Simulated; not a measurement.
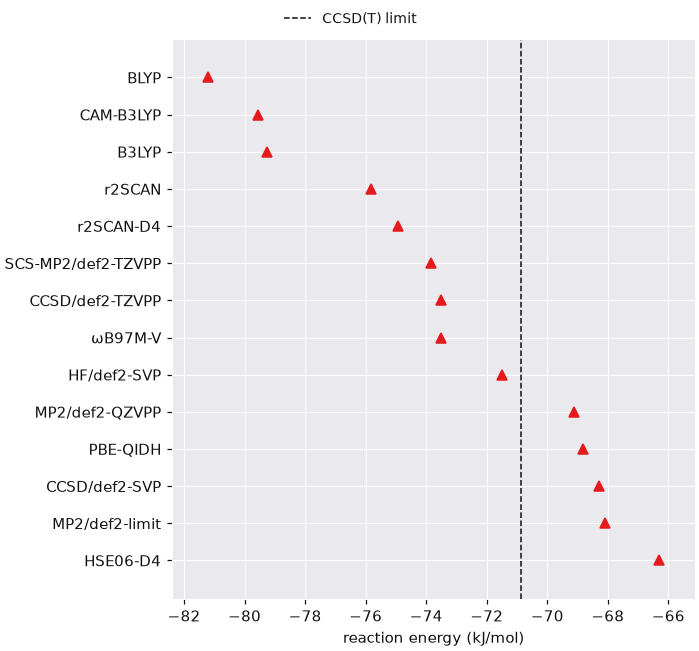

Electronic reaction energy of SiNH₄I (N[SiH2]I) + HF (F) → SiH₂IF (F[SiH2]I) + NH₃ (N) (SMILES in brackets) at several levels (functionals in def2-TZVPP unless a basis is named), isolated molecules at PBE0-D4 triple-zeta geometries, minima by their frequencies, no zero-point or thermal terms. The line is frozen-core CCSD(T) at the basis limit (MP2 extrapolated from triple and quadruple zeta, plus CCSD(T) less MP2 in a smaller set). PBE-QIDH holds a correlation term that converges slowly with the basis, so part of the distance to the limit is basis error. No dispersion term is added to BLYP, CAM-B3LYP, B3LYP, r2SCAN and PBE-QIDH. The distance of SCS-MP2/def2-TZVPP, CCSD/def2-TZVPP, HF/def2-SVP, MP2/def2-QZVPP and CCSD/def2-SVP to the limit includes basis error. Core potentials past Kr.

### What do zero-point energy and temperature add?

Zero-point change 4.2 kJ/mol; at 298.15 K and 1 bar the CCSD(T) limit plus thermal terms gives an enthalpy of reaction of −67.8 and a free energy of −69.4 kJ/mol (harmonic PBE0-D4 modes, ideal gas).

### What range do the values span, the line included?

From −81.2 kJ/mol (BLYP) to −66.3 kJ/mol (HSE06-D4).

Caveats: outer-core shells are correlated without core-valence functions, which makes the correlated values less sure; spin-orbit coupling is left out, and with I it can shift these values.
